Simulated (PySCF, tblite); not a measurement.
**C₅H₈F₂GeS: geometry, infrared bands and NMR shifts**

Aim: predict the infrared bands and NMR shifts of C₅H₈F₂GeS (`C=CC[C@H]1[S][GeH2][C]1(F)F`).

Computed with tblite 0.8.0 and PySCF 2.14.0, with density-fitted response routines of our own, on a single molecule in the gas phase. Atoms are numbered from 0 throughout.

### 1 Starting geometry

17 atoms, charge 0, multiplicity 1; geometry from: force field or distance geometry start.

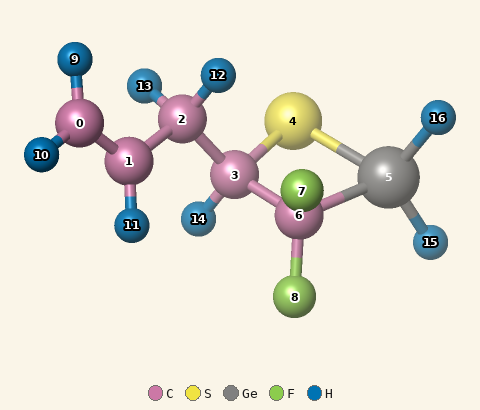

The starting geometry (carbon pink, sulfur yellow, germanium grey, fluorine green, hydrogen blue), atoms numbered; sticks join atoms by distance.

### 2 Relaxing the molecule with GFN2-xTB

What the job is given:

```
{"job": {"kind": "relax", "xc": "GFN2-xTB", "basis": "xTB"}, "charge": 0, "multiplicity": 1}
C     -3.041300     0.454000     0.171200
C     -1.875700    -0.163800     0.135100
C     -0.666000     0.462100    -0.511100
C      0.567900    -0.423100    -0.426800
S      1.973900     0.330600    -1.321200
Ge     2.897900     0.132200     0.656900
C      1.149800    -0.571100     1.005400
F      0.504000     0.194900     1.966600
F      1.225600    -1.901600     1.403400
H     -3.176900     1.435000    -0.276700
H     -3.905800    -0.014000     0.650000
H     -1.788400    -1.150400     0.610900
H     -0.474400     1.456000    -0.039000
H     -0.907800     0.633200    -1.590200
H      0.356000    -1.420300    -0.859900
H      4.006500    -0.951100     0.699400
H      3.147800     1.509400     1.338800
```

Launch:

```console
$ OMP_NUM_THREADS=1 python probes_run.py task.json out
```

This one command runs all jobs of the session in turn.

The program printed:

```text
step      E/eV     max force
  0    -799.74526    1.949
  1    -799.86165    0.948
  2    -799.93335    0.643
  3    -799.95739    0.551
  4    -799.97780    0.411
  5    -799.99435    0.351
  6    -800.00183    0.354
  7    -800.01099    0.227
  8    -800.01728    0.235
  9    -800.02251    0.180
 10    -800.02598    0.228
 11    -800.02873    0.192
 12    -800.03090    0.102
 13    -800.03239    0.078
 14    -800.03325    0.079
 15    -800.03383    0.082
 16    -800.03429    0.055
 17    -800.03465    0.048
 18    -800.03487    0.038
 19    -800.03500    0.033
 20    -800.03509    0.025
 21    -800.03517    0.023
 22    -800.03526    0.026
 23    -800.03535    0.023
 24    -800.03544    0.025
 25    -800.03553    0.022
 26    -800.03562    0.030
 27    -800.03569    0.025
 28    -800.03576    0.018
 29    -800.03583    0.027
 30    -800.03592    0.033
 31    -800.03601    0.035
 32    -800.03609    0.024
 33    -800.03614    0.014
 34    -800.03617    0.012
 35    -800.03619    0.018
 36    -800.03623    0.018
 37    -800.03627    0.015
 38    -800.03631    0.014
 39    -800.03636    0.019
 40    -800.03640    0.021
 41    -800.03644    0.017
 42    -800.03648    0.013
 43    -800.03650    0.013
 44    -800.03652    0.012
 45    -800.03654    0.012
 46    -800.03657    0.014
 47    -800.03661    0.018
 48    -800.03665    0.024
 49    -800.03670    0.021
 50    -800.03675    0.017
 51    -800.03680    0.020
 52    -800.03685    0.023
 53    -800.03694    0.036
 54    -800.03710    0.048
 55    -800.03735    0.047
 56    -800.03763    0.057
 57    -800.03793    0.062
 58    -800.03833    0.066
 59    -800.03900    0.096
 60    -800.03979    0.128
 61    -800.04020    0.201
 62    -800.04242    0.139
 63    -800.04411    0.081
 64    -800.04607    0.183
 65    -800.04870    0.204
 66    -800.05539    0.115
 67    -800.04843    0.558
 68    -800.05959    0.089
 69    -800.06153    0.090
 70    -800.06111    0.474
 71    -800.06682    0.095
 72    -800.06822    0.084
 73    -800.07006    0.185
 74    -800.07092    0.112
 75    -800.07208    0.065
 76    -800.07372    0.090
 77    -800.07666    0.148
 78    -800.07907    0.120
 79    -800.08188    0.111
 80    -800.08313    0.182
 81    -800.08486    0.199
 82    -800.08680    0.100
 83    -800.08875    0.119
 84    -800.08951    0.151
 85    -800.09009    0.102
 86    -800.09072    0.086
 87    -800.09143    0.047
 88    -800.09194    0.079
 89    -800.09238    0.054
 90    -800.09260    0.042
 91    -800.09283    0.036
 92    -800.09297    0.030
 93    -800.09328    0.042
 94    -800.09362    0.053
 95    -800.09387    0.046
 96    -800.09404    0.033
 97    -800.09415    0.022
 98    -800.09423    0.020
 99    -800.09430    0.016
100    -800.09436    0.016
101    -800.09440    0.019
102    -800.09442    0.016
103    -800.09445    0.014
104    -800.09448    0.015
105    -800.09451    0.015
106    -800.09454    0.013
107    -800.09457    0.014
108    -800.09460    0.016
109    -800.09465    0.021
110    -800.09471    0.020
111    -800.09477    0.019
112    -800.09482    0.017
113    -800.09486    0.026
114    -800.09490    0.032
115    -800.09495    0.031
116    -800.09501    0.020
117    -800.09507    0.017
118    -800.09514    0.020
119    -800.09521    0.020
120    -800.09528    0.022
121    -800.09535    0.023
122    -800.09542    0.022
123    -800.09547    0.018
124    -800.09549    0.010
```

Step by step: (not every step is listed)

```
step  energy from step 0 (eV)  largest force (eV/Å)
   0                   0.0000                1.9490
   1                  -0.1164                0.9477
   2                  -0.1881                0.6431
   3                  -0.2121                0.5506
   4                  -0.2325                0.4107
   5                  -0.2491                0.3506
   6                  -0.2566                0.3541
   7                  -0.2657                0.2267
   8                  -0.2720                0.2352
  19                  -0.2897                0.0335
  30                  -0.2907                0.0328
  41                  -0.2912                0.0165
  52                  -0.2916                0.0230
  63                  -0.2989                0.0814
  74                  -0.3257                0.1116
  85                  -0.3448                0.1015
  96                  -0.3488                0.0332
 107                  -0.3493                0.0144
 118                  -0.3499                0.0199
 119                  -0.3499                0.0202
 120                  -0.3500                0.0224
 121                  -0.3501                0.0226
 122                  -0.3502                0.0217
 123                  -0.3502                0.0181
 124                  -0.3502                0.0103
```

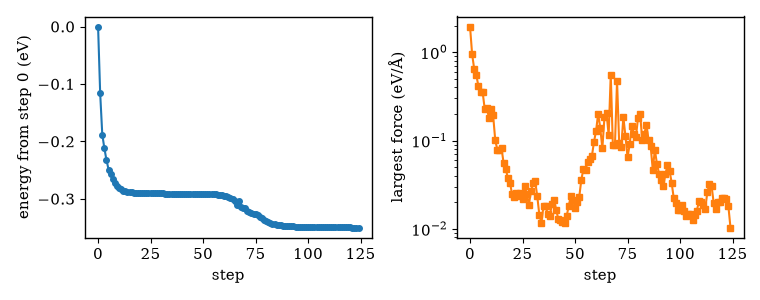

Energy and largest force along the relaxation.

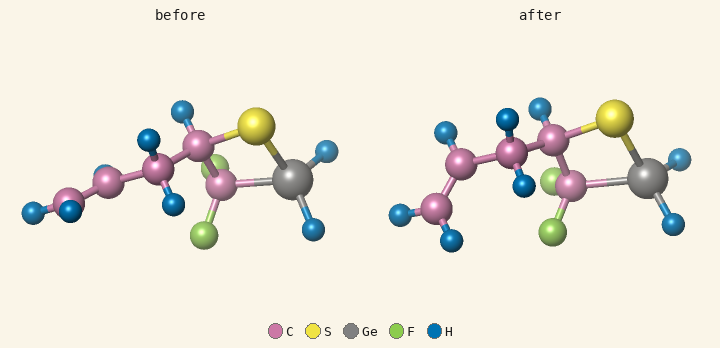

Before and after, at one scale.

Distances of close pairs at the start and the end, largest changes first:

```csv
bond,before (Å),after (Å),change (Å)
Ge5–C6,1.916,2.009,+0.092
Ge5–H16,1.557,1.512,-0.045
Ge5–H15,1.551,1.513,-0.038
C3–S4,1.829,1.859,+0.030
C6–F8,1.391,1.363,-0.028
C6–F7,1.388,1.362,-0.027
C2–H13,1.119,1.094,-0.025
C2–H12,1.117,1.092,-0.025
```

The next job starts from the end point, and lists it.

### 3 Vibrational analysis with GFN2-xTB

What the job is given:

```
{"job": {"kind": "ir", "xc": "GFN2-xTB", "basis": "xTB"}, "charge": 0, "multiplicity": 1}
C     -2.722859     0.338501     0.628862
C     -1.924547    -0.246894    -0.242103
C     -0.698528     0.389393    -0.823681
C      0.539998    -0.417772    -0.463097
S      2.064293     0.216181    -1.318068
Ge     2.867869     0.169934     0.745768
C      0.949365    -0.361237     1.014441
F      0.251127     0.568448     1.722994
F      0.712393    -1.546229     1.644522
H     -2.535278     1.337089     0.986829
H     -3.594397    -0.156046     1.021630
H     -2.121286    -1.256000    -0.581266
H     -0.588964     1.413764    -0.462427
H     -0.776033     0.413626    -1.914228
H      0.407186    -1.461797    -0.754522
H      3.905423    -0.887456     1.053306
H      3.257239     1.498526     1.353862
```

The program printed:

```text
mode    cm-1     km/mol
  1      19.4      3.28
  2      64.4      0.89
  3      69.9      0.28
  4     151.4      0.10
  5     164.0      1.80
  6     240.0      1.29
  7     250.9      7.15
  8     269.9     19.42
  9     335.8     11.32
 10     382.8      9.38
 11     415.5      6.91
 12     419.2     31.93
 13     447.2     10.98
 14     485.1      1.44
 15     524.5     11.35
 16     536.9    184.40
 17     606.6      6.71
 18     631.6     14.41
 19     773.1    167.78
 20     785.6    120.42
 21     895.6     18.71
 22     914.7      9.98
 23     927.6      5.79
 24     964.4     65.29
 25    1005.2     49.73
 26    1025.0     15.70
 27    1077.0     17.05
 28    1109.1      4.29
 29    1125.9     68.62
 30    1171.9      8.48
 31    1183.6      6.54
 32    1263.0      7.07
 33    1291.9      0.86
 34    1311.4      9.16
 35    1411.5      1.83
 36    1468.3      2.52
 37    1720.3      8.87
 38    1863.3    164.76
 39    1936.2    441.24
 40    2958.1      8.15
 41    2962.1     15.29
 42    2991.9     18.14
 43    3054.5     35.56
 44    3106.4     13.70
 45    3133.8     44.09
```

The strongest bands and the atoms that carry them (share of the mass-weighted mode):

```csv
cm⁻¹,km/mol,atoms
537,184.4,"H16 44 %, H15 43 %"
773,167.8,"C3 28 %, H16 28 %, H15 28 %"
786,120.4,"C3 36 %, H15 21 %, H16 21 %"
964,65.3,"C6 35 %, F7 12 %, C2 11 %"
1005,49.7,"C6 28 %, H13 15 %, C2 13 %"
1126,68.6,"C6 51 %, H14 16 %"
1863,164.8,"H15 53 %, H16 46 %"
1936,441.2,"H16 53 %, H15 45 %"
```

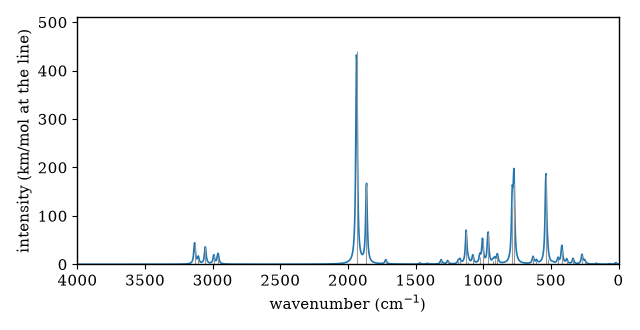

The infrared spectrum from these modes, unscaled. Lines are broadened to a width of 14 cm⁻¹ (Lorentzian).

### 4 NMR shieldings: PBE0/pcSseg-1

Settings changed since step 3:

```diff
@@ -1,2 +1,2 @@
-{"job": {"kind": "ir", "xc": "GFN2-xTB", "basis": "xTB"}, "charge": 0, "multiplicity": 1}
+{"job": {"kind": "nmr", "xc": "PBE0", "basis": "pcSseg-1"}, "charge": 0, "multiplicity": 1}
 C     -2.722859     0.338501     0.628862
```

Level: GIAO PBE0/pcSseg-1 NMR shielding, non-relativistic, gas phase.

The program printed:

```text
coarse grid: 70008 points
cycle   1  E = -2868.9589105451  dE =  5.461e-01  |g| = 1.109e+00  |ddm| = 3.975e+00
cycle   2  E = -2868.8272166436  dE =  1.317e-01  |g| = 1.403e+00  |ddm| = 1.504e+00
cycle   3  E = -2869.0946762037  dE = -2.675e-01  |g| = 1.779e-01  |ddm| = 1.016e+00
cycle   4  E = -2869.0995918295  dE = -4.916e-03  |g| = 6.939e-02  |ddm| = 1.737e-01
cycle   5  E = -2869.1003473474  dE = -7.555e-04  |g| = 1.496e-02  |ddm| = 6.881e-02
cycle   6  E = -2869.1004007906  dE = -5.344e-05  |g| = 4.961e-03  |ddm| = 2.082e-02
cycle   7  E = -2869.1004064566  dE = -5.666e-06  |g| = 1.463e-03  |ddm| = 4.785e-03
final grid: 147008 points
cycle   8  E = -2869.1004066810  dE =  6.416e-07  |g| = 2.252e-03  |ddm| = 3.590e-03
cycle   9  E = -2869.1004045415  dE =  2.140e-06  |g| = 3.719e-03  |ddm| = 4.540e-03
cycle  10  E = -2869.1004079277  dE = -3.386e-06  |g| = 2.595e-04  |ddm| = 2.775e-03
cycle  11  E = -2869.1004079458  dE = -1.813e-08  |g| = 5.302e-05  |ddm| = 3.367e-04
cycle  12  E = -2869.1004079463  dE = -4.698e-10  |g| = 6.638e-06  |ddm| = 4.765e-05
converged SCF energy = -2869.1004079463

GIAO shielding tensors (ppm)
atom      isotropic    diamagn.    paramagn.     s11        s22        s33       span
  0 C       59.824     252.872    -193.047    -55.659     75.675    159.457    215.116
  1 C       44.230     256.814    -212.585    -75.946     53.561    155.074    231.020
  2 C      142.328     246.790    -104.462    120.735    134.872    171.377     50.642
  3 C      119.430     252.500    -133.070     78.604    133.029    146.655     68.051
  4 S      647.231    1056.832    -409.601    487.575    510.425    943.694    456.119
  5 Ge    1389.147    2757.479   -1368.331   1259.258   1409.127   1499.056    239.798
  6 C       47.237     235.699    -188.462     31.513     53.654     56.544     25.031
  7 F      286.576     477.114    -190.538    200.210    300.839    358.681    158.471
  8 F      243.178     475.084    -231.906    165.707    247.279    316.549    150.842
  9 H       26.048      31.352      -5.304     21.767     25.721     30.655      8.888
 10 H       26.227      28.350      -2.124     22.989     25.469     30.222      7.233
 11 H       25.811      31.449      -5.638     22.990     25.380     29.062      6.072
 12 H       28.776      32.073      -3.297     26.760     28.448     31.120      4.360
 13 H       29.310      30.215      -0.905     24.297     29.249     34.384     10.087
 14 H       27.297      32.656      -5.359     23.944     26.617     31.330      7.387
 15 H       26.101      28.201      -2.100     19.839     20.962     37.502     17.663
 16 H       26.130      28.223      -2.093     19.779     21.256     37.354     17.575
```

It took 91 s on 1 thread of Arm Neoverse N1, shared host; peak memory 0.94 GiB.

The references, computed at this level on geometries of the same kind, shield at (ppm): 1H TMS 31.72, 13C TMS 186.9, 19F CFCl3 170.9, 33S CS2 504, 73Ge GeMe4 1331. Their shielding less the atom's gives the shift. The references are single molecules in the gas phase, so shifts against H2O, NH3, PH3, H3PO4 or CFCl3 are not on the usual liquid scales and can be off by tens of ppm.

```csv
atoms,environment,σ (ppm),δ (ppm)
C1,alkene CH,44.2,142.7
C6,fully substituted sp3 carbon bonded to 2 F and Ge,47.2,139.7
C0,terminal =CH2 carbon,59.8,127.1
C3,sp3 CH bonded to S,119.4,67.5
C2,allylic sp3 CH2,142.3,44.6
H11,hydrogen on an alkene CH,25.81,5.91
H9,hydrogen on a terminal =CH2 carbon,26.05,5.67
H15,"hydrogen on a germanium bonded to C, S, in a 4-membered ring",26.10,5.62
H16,"hydrogen on a germanium bonded to C, S, in a 4-membered ring",26.13,5.59
H10,hydrogen on a terminal =CH2 carbon,26.23,5.49
H14,hydrogen on an sp3 CH bonded to S,27.30,4.42
H12,hydrogen on an allylic sp3 CH2,28.78,2.94
H13,hydrogen on an allylic sp3 CH2,29.31,2.41
S4,"sulfur bonded to C, Ge, in a 4-membered ring",647,-144
Ge5,"germanium bonded to C, S, 2 H, in a 4-membered ring",1389,-58
F8,fluorine of a CF2 group,243.2,-72.2
F7,fluorine of a CF2 group,286.6,-115.6
```

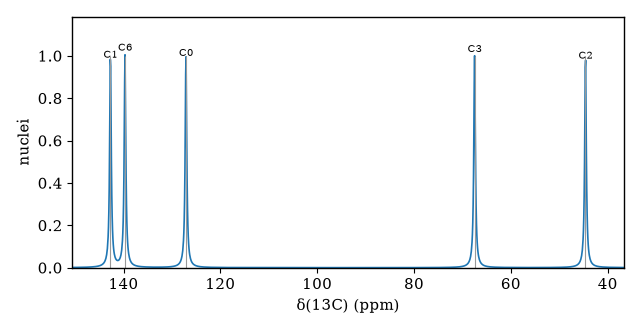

13C lines at the computed shifts, without couplings. Lines are broadened to a width of 0.39 ppm (Lorentzian).

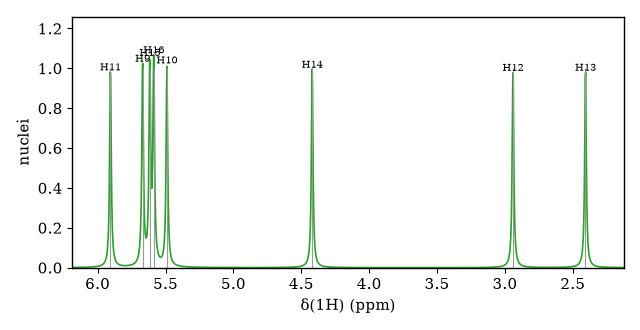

1H lines at the computed shifts, without couplings. Lines are broadened to a width of 0.01 ppm (Lorentzian).

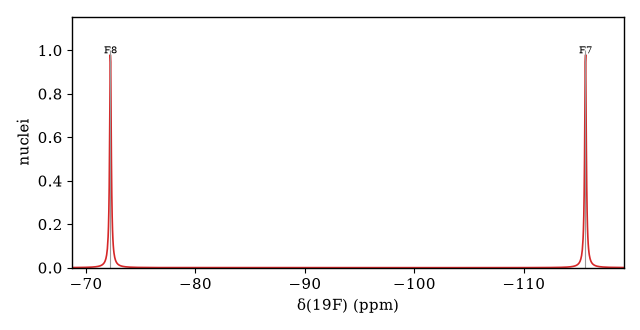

19F lines at the computed shifts, without couplings. Lines are broadened to a width of 0.17 ppm (Lorentzian).

The run also stored atomic charges by several schemes (e):

| atoms | Mulliken | IAO | Hirshfeld | ESP fit |
| --- | --- | --- | --- | --- |
| C0 | -0.11 | -0.31 | -0.10 | -0.41 |
| C1 | -0.25 | -0.14 | -0.04 | -0.11 |
| C2 | -0.09 | -0.26 | -0.08 | -0.23 |
| C3 | -0.41 | -0.20 | -0.05 | -0.04 |
| S4 | -0.13 | -0.19 | -0.11 | -0.30 |
| Ge5 | 0.38 | 0.56 | 0.32 | 0.52 |
| C6 | 0.37 | 0.35 | 0.10 | -0.10 |
| F7 | -0.29 | -0.29 | -0.09 | -0.06 |
| F8 | -0.29 | -0.29 | -0.11 | -0.11 |

Hirshfeld charges:

C0 -0.10; C1 -0.04; C2 -0.08; C3 -0.05; S4 -0.11; Ge5 0.32; C6 0.10; F7 -0.09; F8 -0.11; H9 0.05; H10 0.05; H11 0.04; H12 0.04; H13 0.05; H14 0.04; H15 -0.05; H16 -0.05

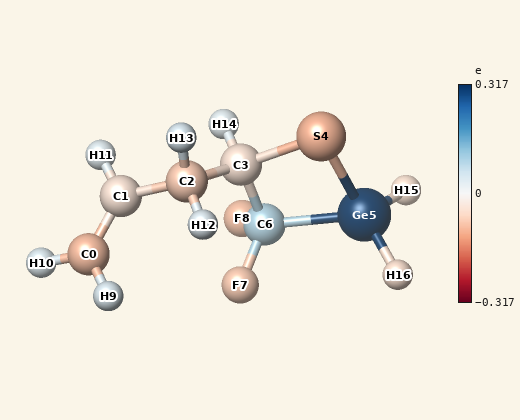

Hirshfeld charges, as colours on the atoms.

Mayer bond orders: C0–C1 1.99, C1–C2 1.02, C2–C3 0.97, C3–S4 1.01, S4–Ge5 1.04, Ge5–C6 0.85, C6–F7 0.90, C6–F8 0.91, C6–C3 0.85.

Ring of atoms C3, S4, Ge5, C6: NICS(0) -3.6, NICS(1) -1.4, NICS(1)zz 5.0 ppm (means of both faces).

### 5 Summary of results

```
                                 quantity                                               value
strongest single infrared mode (GFN2-xTB)                               1936 cm⁻¹, 441 km/mol
             zero-point energy (GFN2-xTB)                                       70.7 kcal/mol
   13C shifts against TMS (PBE0/pcSseg-1)                 142.7, 139.7, 127.1, 67.5, 44.6 ppm
    1H shifts against TMS (PBE0/pcSseg-1)  5.91, 5.67, 5.62, 5.59, 5.49, 4.42, 2.94, 2.41 ppm
   33S shifts against CS2 (PBE0/pcSseg-1)                                            -144 ppm
73Ge shifts against GeMe4 (PBE0/pcSseg-1)                                             -58 ppm
 19F shifts against CFCl3 (PBE0/pcSseg-1)                                   -72.2, -115.6 ppm
```

The optimisation took 124 steps and gained 0.350 eV; among the close pairs (by a distance rule), Ge5–C6 changed most, from 1.916 to 2.009 Å. All 45 modes are real, so the xTB geometry is a minimum. The strongest single mode, at 1936 cm⁻¹, moves mainly H16 and H15. GFN2-xTB is a fitted tight-binding method: band positions and strengths are rough. Its intensities can rank the bands wrongly. The most deshielded carbon is C1 (alkene CH), at 142.7 ppm: an sp2 carbon of a C=C bond. H11 (hydrogen on an alkene CH) lies farthest downfield among hydrogen, at 5.91 ppm; olefinic region. At PBE0/pcSseg-1: Shielding is most anisotropic at S4 (span 456 ppm, paramagnetic term -410 ppm). Spin-orbit coupling is left out, which matters for shieldings and couplings at and beside the heavy atoms.
